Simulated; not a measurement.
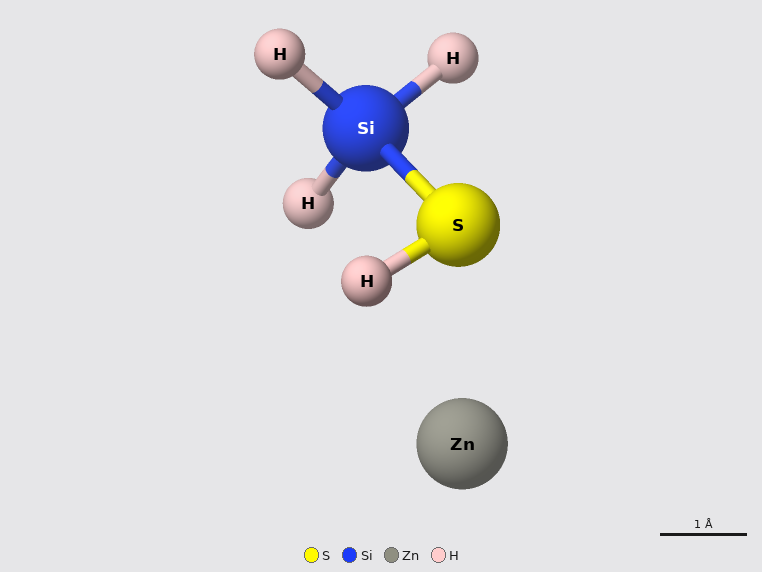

The picture shows the input geometry.

Input file:

```yaml
crystal:
  periodic: [false, false, false]
  atoms:
    - {symbol: S, position_ang: [-1.560657, -0.287915, -0.054287]}
    - {symbol: Si, position_ang: [0.265460, 0.825596, -0.038772]}
    - {symbol: Zn, position_ang: [0.667749, -3.020688, 1.321828]}
    - {symbol: H, position_ang: [-1.335794, -0.852868, -1.252796]}
    - {symbol: H, position_ang: [0.316499, 1.796246, -1.160786]}
    - {symbol: H, position_ang: [0.261222, 1.543101, 1.257991]}
    - {symbol: H, position_ang: [1.446721, -0.071472, -0.118877]}
basis:
  gaussian: {orbitals: def2-SVP}
hamiltonian: {xc: {name: r2SCAN}}
md: {timestep: 1 fs, n_steps: 30, ensemble: nve, temperature: 500, initial_velocities: maxwell_boltzmann, seed: 948}
```

Command:

```sh
dft run in.yaml --threads 2 --pin off --events-out ev --progress --plain --max-ram 4352MiB
```

Result (its end):

```
mean field -67183.00863786 eV, -2468.9300291626 hartree, gradient 1.6e-5 eV, S^2 0.000000; 1 other end points of the search recorded, 0 dependent functions left out
the calculation of the forces begins
reference -67183.00865152 eV, -2468.9300296647 hartree; 32, 32 occupied and 55, 55 virtual orbitals, 991 factors
md step    30: t =    30.00 fs  T =   275.4 K  F+E_penalty+E_count = -67183.00863786 eV  E_kin = 0.177976 eV  conserved = -67182.83066208 eV  (27 SCF iters)
Total energy: -67183.00865152 eV, -2468.9300296647 hartree
Atom 0 at    -1.517354    -0.336109    -0.016622 Å, force    -0.157724     0.081373     0.071115 eV/Å
Atom 1 at     0.270597     0.915427    -0.059906 Å, force    -1.527885    -0.364908    -0.526184 eV/Å
Atom 2 at     0.651780    -3.037775     1.316700 Å, force    -0.020236     0.056017    -0.028212 eV/Å
Atom 3 at    -1.425967    -0.869647    -1.256497 Å, force     0.172984     0.051686     0.038532 eV/Å
Atom 4 at     0.353271     1.496285    -1.421656 Å, force     0.195287     0.228345    -0.060494 eV/Å
Atom 5 at    -0.092515     1.931285     0.959913 Å, force     0.437186     0.035325     0.139557 eV/Å
Atom 6 at     1.369196    -0.004657     0.167267 Å, force     0.900388    -0.087839     0.365684 eV/Å
Dipole moment:     0.209466     0.196637    -0.206091 e Å
```

Self-consistency was reached.

Time and hardware: the run behind this (7 atoms in its input) needed 2.7 min of wall time on 2 threads of Arm Neoverse N1. The host was shared with other jobs. The program was a development build.
